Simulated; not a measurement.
## Li2O (111) on Mg(0001): work function and capacitance

How does Li2O (111) on Mg(0001) act as a gate dielectric or work-function layer?

Method: plane-wave DFT, PBE-D3(BJ), built-in PAW.

## Step 1: Set-up

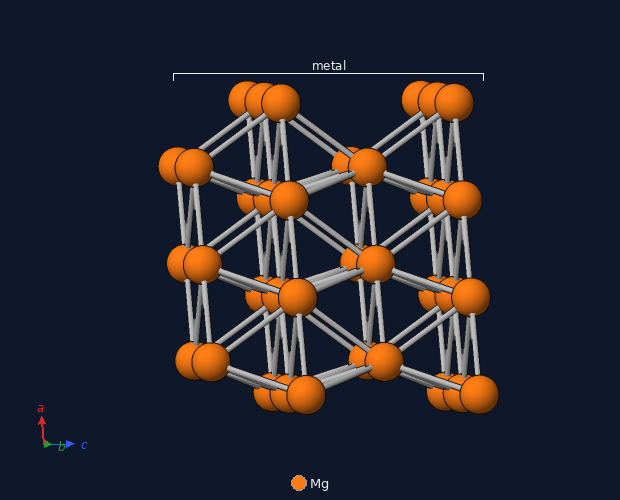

Start, viewed from the side, with the c axis across the page; magnesium orange. 3×2×1 cells are drawn. Some periodic images of atoms are drawn too.

The cell holds 4 atoms: 4 Mg. Cell: a = 3.267 Å, b = 3.267 Å, c = 25.711 Å, α = 90.0°, β = 90.0°, γ = 120.0°. Vacuum lies along c.

## Step 2: The bare metal

The metal alone, strained to the film's lattice, gives the work function from which the change is counted. The dipole correction removes the false field that a one-sided slab makes across the periodic vacuum, so each face gets a flat vacuum level of its own.

File input.yaml:

```yaml
crystal:
  lattice:
    - [3.26683333, 0.0, 0.0]
    - [-1.63341666, 2.82916065, 0.0]
    - [0.0, 0.0, 25.7105393877]
  atoms:
    - { symbol: Mg, position: [0.33333333, 0.66666667, 0.3500509991] }
    - { symbol: Mg, position: [0.0, 0.0, 0.4500169997] }
    - { symbol: Mg, position: [0.33333333, 0.66666667, 0.5499830003] }
    - { symbol: Mg, position: [0.0, 0.0, 0.6499490009] }
kpoints:
  mp_grid: { grid: [12, 12, 1] }
hamiltonian:
  xc: pbe
  dispersion: d3bj
scf:
  occupations: { method: fermi_dirac, width: 0.1 }
  convergence: { dr2_threshold: 1.0e-09 }
efield:
  axis: 3
  dipole_correction: true
  ramp_position: 0.97
  ramp_width: 0.06
relax:
  f_tol: 0.005
  max_steps: 90
  constraints: [{ sites: [0, 1] }]
output:
  write_potential: true
  write_density: true
  volumetric_format: npy
```

Launch:

```
$ dft run input.yaml --threads 4 --pin off --max-ram 8192MiB --backend cpu --events-out ev --progress --plain --runs-dir out
```

Numbers of over 12 decimals in the logs are rounded to 6 here.

Output:

```text
Engine: dft, x86_64-unknown-linux-gnu
Pseudopotentials: kind: paw
Pseudopotential: Mg, paw, valence charge 10, recommended cutoff 420 eV (normal), Mg.paw
Functional definition: PBE
  parameter kappa = 0.804
  parameter beta = 0.066725
  exchange = pbe_x(kappa = kappa, mu = beta*pi^2/3)
  correlation = pbe_c(beta = beta)
Crystal: 4 atoms, lattice volume = 237.627 Å³
Basis set: ecut = 420 eV, 4705 PW (Γ), exchange–correlation on 48×48×360 points (8 copies of the dense FFT grid, shifted against one another)
Bands: 24, of which v1, the nominal top of the filled ones, is band 20 counted from 1 (19 counted from 0)
Symmetry: 6 space group operations
k-points: 19 of 144 (time reversal used)
Non-local potential: Mg, projectors of the file, l = 0: 3, l = 1: 2, l = 2: 1
PAW form: soft (Blöchl's): semilocal exchange-correlation on the pseudo side does not see the compensation charge
PAW one-centre angular grid: Mg, 110 points (default); XC on 64 Gauss nodes
Initial density: superposition of atomic densities (neutral atoms: chi_scale 0, normalization atom), corrected by the library's trained network
Initial wavefunctions: pseudopotential atomic-orbital guess
Functional: x = pbe(κ = 0.804, μ = 0.219515), c = pbe(β = 0.066725)
SCF iter   1: F=—  HF=-7695.413047 eV  |F-HF|=—  |Δ(HF+E_count)|=         —  Δρ=7.40e-4  dr2=5.63e-3  ethr=1.77e-3  p=0.000 e·Å  D=5.09e-14 V/Å  ΔV_dip=-0.00 eV  dr2_dipole=2.25e-9  V_vac-E_F(+/−)=3.78/3.78 eV  ⟨swp⟩=8.3  Hψ=2518  notcnv=0
efield: sawtooth ramp at fractional position 0.9700 (set: `efield.ramp_position`, or a place that a band, a saddle search or an elastic batch's reference lends), width 0.0600; the density the first Hamiltonian is built on has a dipole p = 0.000 e·Å; the dipole correction subtracts the counter field D = 5.09e-14 V/Å, which shifts the + side's vacuum level by -0.00 eV against the − side's; the planar-averaged density in the ramp window peaks in size at 1.4e-5 e/Å³
preconditioner: auto → LDOS  [metal: Δε(μ)=0.019 eV  Ē_g=4.480 eV  σ=0.100 eV  W_gap=0.05  n_scr=16 (ndim 8)  ℏωp=6.8 eV  f_vac=0.534  D(μ)=2.47/eV (n_scr^D=10)  β→1.0]
SCF iter   2: F=—  HF=-7695.413577 eV  |F-HF|=—  |Δ(HF+E_count)|=   5.30e-4  Δρ=2.89e-4  dr2=5.11e-4  ethr=1.41e-5  p=0.000 e·Å  D=1.91e-6 V/Å  ΔV_dip=-0.00 eV  dr2_dipole=2.21e-9  V_vac-E_F(+/−)=3.80/3.80 eV  ⟨swp⟩=2.1  Hψ=710  notcnv=0
SCF iter   3: F=—  HF=-7695.413580 eV  |F-HF|=—  |Δ(HF+E_count)|=   2.53e-6  Δρ=9.93e-5  dr2=5.53e-5  ethr=1.28e-6  p=0.000 e·Å  D=4.08e-7 V/Å  ΔV_dip=-0.00 eV  dr2_dipole=1.82e-11  V_vac-E_F(+/−)=3.78/3.78 eV  ⟨swp⟩=2.1  Hψ=577  notcnv=0
SCF iter   4: F=—  HF=-7695.413575 eV  |F-HF|=—  |Δ(HF+E_count)|=   4.74e-6  Δρ=3.12e-5  dr2=7.58e-6  ethr=1.38e-7  p=0.000 e·Å  D=1.17e-7 V/Å  ΔV_dip=-0.00 eV  dr2_dipole=1.05e-10  V_vac-E_F(+/−)=3.77/3.77 eV  ⟨swp⟩=2.0  Hψ=530  notcnv=0
SCF iter   5: F=—  HF=-7695.413579 eV  |F-HF|=—  |Δ(HF+E_count)|=   3.95e-6  Δρ=8.26e-6  dr2=7.47e-7  ethr=1.89e-8  p=-0.000 e·Å  D=-5.42e-8 V/Å  ΔV_dip=0.00 eV  dr2_dipole=1.91e-13  V_vac-E_F(+/−)=3.77/3.77 eV  ⟨swp⟩=2.1  Hψ=501  notcnv=0
SCF iter   6: F=—  HF=-7695.413560 eV  |F-HF|=—  |Δ(HF+E_count)|=   1.94e-5  Δρ=2.14e-6  dr2=2.93e-8  ethr=1.87e-9  p=-0.000 e·Å  D=-4.02e-8 V/Å  ΔV_dip=0.00 eV  dr2_dipole=1.04e-12  V_vac-E_F(+/−)=3.77/3.77 eV  ⟨swp⟩=2.1  Hψ=552  notcnv=0
SCF iter   7: F=-7695.413560 eV  HF=-7695.413560 eV  |F-HF|=8.40e-10  |Δ(HF+E_count)|=   6.65e-9  Δρ=5.60e-7  dr2=8.40e-10  ethr=2.50e-12  p=-0.000 e·Å  D=-6.11e-9 V/Å  ΔV_dip=0.00 eV  dr2_dipole=1.17e-13  V_vac-E_F(+/−)=3.77/3.77 eV  ⟨swp⟩=6.9  Hψ=3018  notcnv=0
SCF 1 converged in 7 iterations: F = -7695.413560 eV  dr2 = 8.40e-10
  greatest PAW one-centre occupation: 1.000 electrons in one spin orbital (limit 2), on the Mg atom at site 1 (counted from 0), in its partial waves of l = 0
relax step   1: F+E_penalty+E_count = -7695.41355978 eV  Δ(F+E_penalty+E_count) = +0.000e0 eV  max|allowed force component| = 5.775e-2 eV/Å  Δτ_max = 0.0000 Å  (7 SCF iters, accepted)
Initial density: handed on by an earlier stage of this run
Initial wavefunctions: those handed on with the density
iter 1 solved again at ethr=3.13e-5 eV; its pass at ethr=3.10e-3 eV (dr2=1.25e-2 eV) is discarded
SCF iter   1: F=—  HF=-7695.416846 eV  |F-HF|=—  |Δ(HF+E_count)|=         —  Δρ=5.96e-4  dr2=8.62e-3  ethr=3.13e-5  p=-0.000 e·Å  D=-1.71e-8 V/Å  ΔV_dip=0.00 eV  dr2_dipole=5.68e-4  V_vac-E_F(+/−)=3.78/3.78 eV  ⟨swp⟩=2.1  Hψ=1827  notcnv=0
efield: sawtooth ramp at fractional position 0.9700 (set: `efield.ramp_position`, or a place that a band, a saddle search or an elastic batch's reference lends), width 0.0600; the density the first Hamiltonian is built on has a dipole p = -0.000 e·Å; the dipole correction subtracts the counter field D = -1.71e-8 V/Å, which shifts the + side's vacuum level by +0.00 eV against the − side's; the planar-averaged density in the ramp window peaks in size at 1.9e-7 e/Å³
preconditioner: auto → LDOS  [metal: Δε(μ)=0.064 eV  Ē_g=4.485 eV  σ=0.100 eV  W_gap=0.16  n_scr=16 (ndim 8)  ℏωp=6.8 eV  f_vac=0.537  D(μ)=2.48/eV (n_scr^D=10)  β→1.0]
SCF iter   2: F=—  HF=-7695.416470 eV  |F-HF|=—  |Δ(HF+E_count)|=   3.76e-4  Δρ=1.78e-4  dr2=3.81e-4  ethr=2.16e-5  p=0.000 e·Å  D=2.40e-4 V/Å  ΔV_dip=-0.01 eV  dr2_dipole=6.82e-5  V_vac-E_F(+/−)=3.76/3.77 eV  ⟨swp⟩=1.6  Hψ=473  notcnv=0
SCF iter   3: F=—  HF=-7695.416479 eV  |F-HF|=—  |Δ(HF+E_count)|=   9.42e-6  Δρ=5.93e-5  dr2=3.89e-5  ethr=9.52e-7  p=0.000 e·Å  D=7.86e-5 V/Å  ΔV_dip=-0.00 eV  dr2_dipole=3.72e-10  V_vac-E_F(+/−)=3.76/3.77 eV  ⟨swp⟩=2.0  Hψ=539  notcnv=0
SCF iter   4: F=—  HF=-7695.416489 eV  |F-HF|=—  |Δ(HF+E_count)|=   9.68e-6  Δρ=1.08e-5  dr2=6.03e-7  ethr=9.73e-8  p=0.000 e·Å  D=5.09e-5 V/Å  ΔV_dip=-0.00 eV  dr2_dipole=3.11e-9  V_vac-E_F(+/−)=3.77/3.77 eV  ⟨swp⟩=2.0  Hψ=521  notcnv=0
SCF iter   5: F=—  HF=-7695.416465 eV  |F-HF|=—  |Δ(HF+E_count)|=   2.38e-5  Δρ=3.16e-6  dr2=6.74e-8  ethr=1.51e-9  p=-0.000 e·Å  D=-5.02e-6 V/Å  ΔV_dip=0.00 eV  dr2_dipole=1.01e-8  V_vac-E_F(+/−)=3.77/3.77 eV  ⟨swp⟩=2.2  Hψ=760  notcnv=0
SCF iter   6: F=—  HF=-7695.416465 eV  |F-HF|=—  |Δ(HF+E_count)|=   1.90e-8  Δρ=9.41e-7  dr2=3.87e-9  ethr=1.68e-10  p=-0.000 e·Å  D=-2.87e-5 V/Å  ΔV_dip=0.00 eV  dr2_dipole=1.93e-10  V_vac-E_F(+/−)=3.77/3.77 eV  ⟨swp⟩=2.0  Hψ=822  notcnv=0
SCF iter   7: F=-7695.416465 eV  HF=-7695.416465 eV  |F-HF|=7.00e-11  |Δ(HF+E_count)|=  8.17e-10  Δρ=3.40e-7  dr2=3.30e-10  ethr=2.50e-12  p=-0.000 e·Å  D=-3.71e-5 V/Å  ΔV_dip=0.00 eV  dr2_dipole=3.81e-11  V_vac-E_F(+/−)=3.77/3.77 eV  ⟨swp⟩=8.2  Hψ=2551  notcnv=0
SCF 2 converged in 7 iterations: F = -7695.416465 eV  dr2 = 3.30e-10
  greatest PAW one-centre occupation: 1.000 electrons in one spin orbital (limit 2), on the Mg atom at site 2 (counted from 0), in its partial waves of l = 0
relax step   2: F+E_penalty+E_count = -7695.41646535 eV  Δ(F+E_penalty+E_count) = -2.906e-3 eV  max|allowed force component| = 1.516e-2 eV/Å  Δτ_max = 0.0643 Å  (7 SCF iters, accepted)
SCF iter   1: F=—  HF=-7695.416652 eV  |F-HF|=—  |Δ(HF+E_count)|=         —  Δρ=1.75e-4  dr2=8.64e-4  ethr=1.85e-5  p=-0.000 e·Å  D=-3.71e-5 V/Å  ΔV_dip=0.00 eV  dr2_dipole=1.91e-4  V_vac-E_F(+/−)=3.77/3.77 eV  ⟨swp⟩=3.7  Hψ=1049  notcnv=0
efield: sawtooth ramp at fractional position 0.9700 (set: `efield.ramp_position`, or a place that a band, a saddle search or an elastic batch's reference lends), width 0.0600; the density the first Hamiltonian is built on has a dipole p = -0.000 e·Å; the dipole correction subtracts the counter field D = -3.71e-5 V/Å, which shifts the + side's vacuum level by +0.00 eV against the − side's; the planar-averaged density in the ramp window peaks in size at 2.5e-7 e/Å³
preconditioner: auto → LDOS  [metal: Δε(μ)=0.065 eV  Ē_g=4.487 eV  σ=0.100 eV  W_gap=0.16  n_scr=16 (ndim 8)  ℏωp=6.8 eV  f_vac=0.537  D(μ)=2.50/eV (n_scr^D=10)  β→1.0]
SCF iter   2: F=—  HF=-7695.416636 eV  |F-HF|=—  |Δ(HF+E_count)|=   1.54e-5  Δρ=5.56e-5  dr2=1.26e-4  ethr=2.16e-6  p=0.000 e·Å  D=2.59e-4 V/Å  ΔV_dip=-0.01 eV  dr2_dipole=6.38e-5  V_vac-E_F(+/−)=3.76/3.77 eV  ⟨swp⟩=1.5  Hψ=626  notcnv=0
SCF iter   3: F=—  HF=-7695.416633 eV  |F-HF|=—  |Δ(HF+E_count)|=   3.06e-6  Δρ=1.70e-5  dr2=9.34e-6  ethr=3.14e-7  p=0.000 e·Å  D=3.77e-5 V/Å  ΔV_dip=-0.00 eV  dr2_dipole=3.79e-6  V_vac-E_F(+/−)=3.77/3.77 eV  ⟨swp⟩=1.5  Hψ=466  notcnv=0
SCF iter   4: F=—  HF=-7695.416649 eV  |F-HF|=—  |Δ(HF+E_count)|=   1.58e-5  Δρ=5.15e-6  dr2=1.95e-7  ethr=2.34e-8  p=-0.000 e·Å  D=-5.35e-5 V/Å  ΔV_dip=0.00 eV  dr2_dipole=1.85e-8  V_vac-E_F(+/−)=3.77/3.77 eV  ⟨swp⟩=2.0  Hψ=519  notcnv=0
SCF iter   5: F=—  HF=-7695.416626 eV  |F-HF|=—  |Δ(HF+E_count)|=   2.33e-5  Δρ=1.21e-6  dr2=1.10e-8  ethr=4.87e-10  p=-0.000 e·Å  D=-6.38e-5 V/Å  ΔV_dip=0.00 eV  dr2_dipole=9.41e-10  V_vac-E_F(+/−)=3.77/3.77 eV  ⟨swp⟩=2.1  Hψ=823  notcnv=0
SCF iter   6: F=—  HF=-7695.416626 eV  |F-HF|=—  |Δ(HF+E_count)|=   9.03e-9  Δρ=4.09e-7  dr2=1.25e-9  ethr=2.50e-12  p=-0.000 e·Å  D=-7.04e-5 V/Å  ΔV_dip=0.00 eV  dr2_dipole=6.67e-11  V_vac-E_F(+/−)=3.77/3.77 eV  ⟨swp⟩=8.2  Hψ=2543  notcnv=0
SCF iter   7: F=-7695.416626 eV  HF=-7695.416626 eV  |F-HF|=5.46e-12  |Δ(HF+E_count)|=  8.00e-11  Δρ=9.91e-8  dr2=8.22e-11  ethr=2.50e-12  p=-0.000 e·Å  D=-7.35e-5 V/Å  ΔV_dip=0.00 eV  dr2_dipole=6.50e-12  V_vac-E_F(+/−)=3.77/3.77 eV  ⟨swp⟩=6.9  Hψ=2229  notcnv=0
SCF 3 converged in 7 iterations: F = -7695.416626 eV  dr2 = 8.22e-11
relax step   3: F+E_penalty+E_count = -7695.41662589 eV  Δ(F+E_penalty+E_count) = -1.605e-4 eV  max|allowed force component| = 2.433e-3 eV/Å  Δτ_max = 0.0219 Å  (7 SCF iters, accepted)
NSCF: frozen V_eff on 19 k-points
the band table was solved once a step of the walk had ended and its energy, with any forces and stress, was formed, with the checks that follow a solve (2457 applications of the Hamiltonian). They found nothing against the state; the energy, forces and stress were not computed again (output.eigenvalues in the input reference)
WARN: The output density's exchange-correlation potential varies sharply where the density is thin. Do not read a vacuum level from v_tot or v_xc, or from such a field of the output density. On a cell that repeats whose density bears no net charge and no dipole along the vacuum's axis use v_es (v_loc + v_h of the components); under efield.dipole_correction with no amplitude use v_es + v_field, which holds any externa [...]
SCF converged after 7 iterations
Free energy (F): -7695.416626 eV
Harris-Foulkes:  -7695.416626 eV  (|F-HF|=5.46e-12)
Internal energy: -7695.340270 eV  (E = F + TS)
E sigma→0 (E₀):  -7695.378448 eV
Entropy (-TS):   -0.076356 eV (-19.089 meV/atom)
Fermi energy:    -0.061958 eV
Dipole field:    D = -0.000077 V/Å  (p = -0.000101 e·Å, saw-weighted, corrected)
Work function:   Φ+ = 3.7679 eV   Φ− = 3.7660 eV
Levels:          The Fermi level and band energies are counted from a zero that moves with the ramp; work functions are not
--- Per-component energies (eV) ---
  E_band       = -1659.561641
  E_kinetic    = 297.219869
  E_local      = -31884.304001  (includes V_loc(G=0)·N_el)
  E_nonlocal   = 383.135677
  E_hartree    = 14901.687741
  E_xc         = -111.887329
  E_vxc        = -144.251727  (∫ρ·V_xc dr)
  E_paw        = -1170.853557  (= ΣΔE_a)
  E_vpaw       = -114.737919  (= ΣTr[D̂ρ^β])
  E_aug_tail   = -0.000012  (compensation charges beyond the density's cutoff)
  E_efield     = 0.000000  (sawtooth field / dipole correction)
  E_vefield    = -0.000115  (∫n·V_field dr)
  E_ewald      = 9890.525868
  E_disp       = -0.864527  (pairwise vdW)
  E_smearing   = -0.076356  (= −TS)
  E_closure    = 0.000000  (closes the sum)
  Σ components = -7695.416626   (vs F -7695.416626, Δ=0.00e0)
--- Forces (eV/Å), atoms counted from 1 ---
  atom   1  Mg     0.00000000    -0.00000000     0.02922373
  atom   2  Mg     0.00000000     0.00000000    -0.03047138
  atom   3  Mg    -0.00000000    -0.00000000     0.00243272
  atom   4  Mg     0.00000000     0.00000000    -0.00118551
  max |Σ_I F_I| component: 4.43e-7 eV/Å
--- Band table (eV; the first three rows and the last of 19) ---
  k-point 0: bands = [... 16 lower, -6.5693, -5.7294, -4.4152, -2.5746, -0.8546, 1.3989, 2.8649, 3.6659]
  k-point 1: bands = [... 16 lower, -6.4383, -5.5994, -4.2863, -2.4466, -0.7328, 1.5217, 2.9907, 3.7928]
  k-point 2: bands = [... 16 lower, -6.0467, -5.2104, -3.9010, -2.0642, -0.3676, 1.8841, 3.3638, 4.1686]
  k-point 18: bands = [... 16 lower, -0.5413, -0.5351, -0.4688, 0.2075, 0.2172, 0.2866, 1.4786, 1.9470]
--- Relaxed structure (3 steps of the walk, 3 accepted, 0 SCFs on fresh bases) ---
  F+E_penalty+E_count = -7695.41662589 eV   max|allowed force component| = 2.433e-3 eV/Å
  atoms:
    - { symbol: Mg, position: [0.333333, 0.666667, 0.3500509991] }
    - { symbol: Mg, position: [-1.8503717008154225e-17, 2.7755575615628914e-17, 0.450017] }
    - { symbol: Mg, position: [0.333333, 0.666667, 0.547493] }
    - { symbol: Mg, position: [-1.963052451642153e-17, 2.7192171860632958e-17, 0.646599] }
```

The job ended after 22 s (4 threads of Intel Xeon at 2.50GHz (Skylake/Cascade Lake), shared host; peak memory 0.51 GiB; 43 s of CPU time).

Relaxation path:

```csv
step,energy less that of the first step (eV),largest force component (eV/Å)
1,0.0000,0.0578
2,-0.0029,0.0152
3,-0.0031,0.0024
```

The run keeps the 6 symmetry operations that it works with, so distortions that break them were not tested.

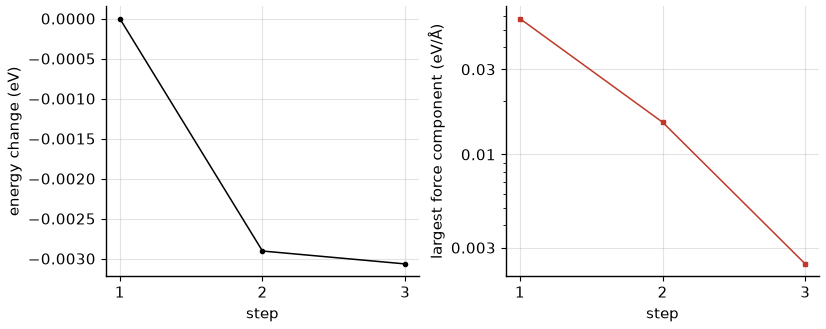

Energy and largest force along the relaxation.

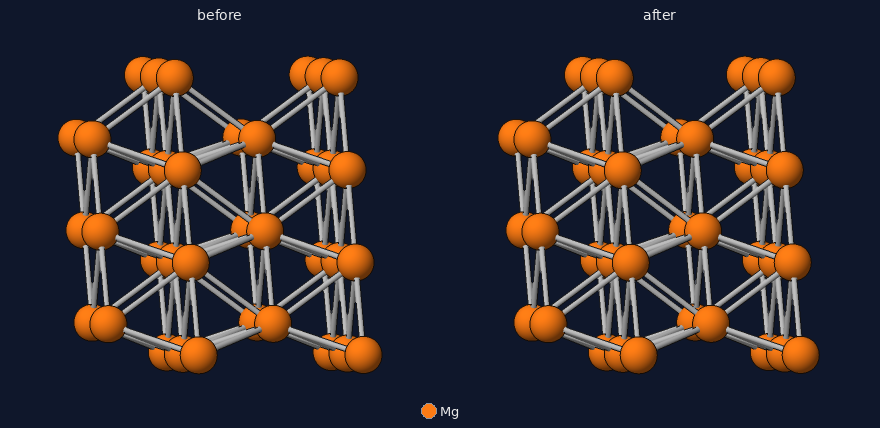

Before and after, at one scale.

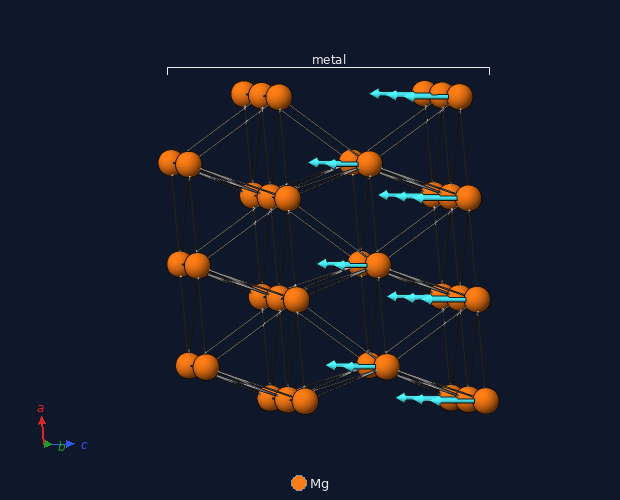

Displacements in the relaxation, exaggerated; the longest in the cell stands for 0.09 Å. 3×2×1 cells are drawn. Some periodic images of atoms are drawn too.

The atoms that moved most (Å):

```csv
atom,dx,dy,dz,length
Mg4,0.000,0.000,-0.086,0.086
Mg3,0.000,0.000,-0.064,0.064
```

This step gave:

```
energy at zero smearing   : -7695.3784 eV
work function, upper face : 3.768 eV
dipole along the normal   : -1.01e-4 e·Å
```

Running mean over 2.57 and then 2.667 Å of the planar mean; the ramp of the sawtooth is left out. Table of electron's electrostatic potential energy less the Fermi level by z:

```
z (Å)  electron's electrostatic potential energy less the Fermi level (eV)
    3                                                                 3.77
    4                                                                 3.76
    5                                                                 3.71
    6                                                                 3.36
    7                                                                 1.59
    8                                                                -1.13
    9                                                                -3.33
   10                                                                -3.89
   11                                                                -3.90
   12                                                                -3.99
   13                                                                -4.01
   14                                                                -3.98
   15                                                                -3.95
   16                                                                -3.87
   17                                                                -2.67
   18                                                              -0.0987
   19                                                                 2.47
   20                                                                 3.58
   21                                                                 3.75
   22                                                                 3.77
```

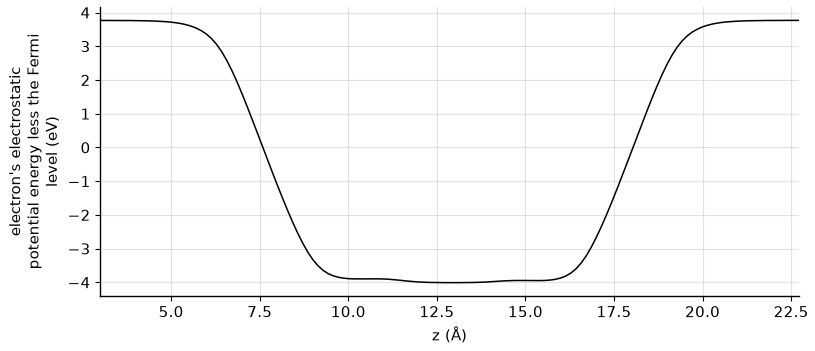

Electron's electrostatic potential energy less the Fermi level against z.

The relaxation took 3 steps and lowered the energy by 0.0031 eV; the largest force on the free atoms ends at 0.0024 eV/Å.

The work function of the upper face is 3.77 eV.

(Continued in part 2 of 6.)

[Logs are printed without paths, hosts, clocks, repeated set-up lines and the standing remarks that a program may print on its own settings, such as how far it seeks lower states.]

[Hosts, paths, dates, database ids (printed as entryN), source tags and the programs' standing remarks are cut or masked in the printed files.]

[Maps of the electrostatic potential energy from the program leave out the sawtooth potential of an applied field or a dipole correction, so their vacuum need not be flat; planar profiles and work functions include it.]
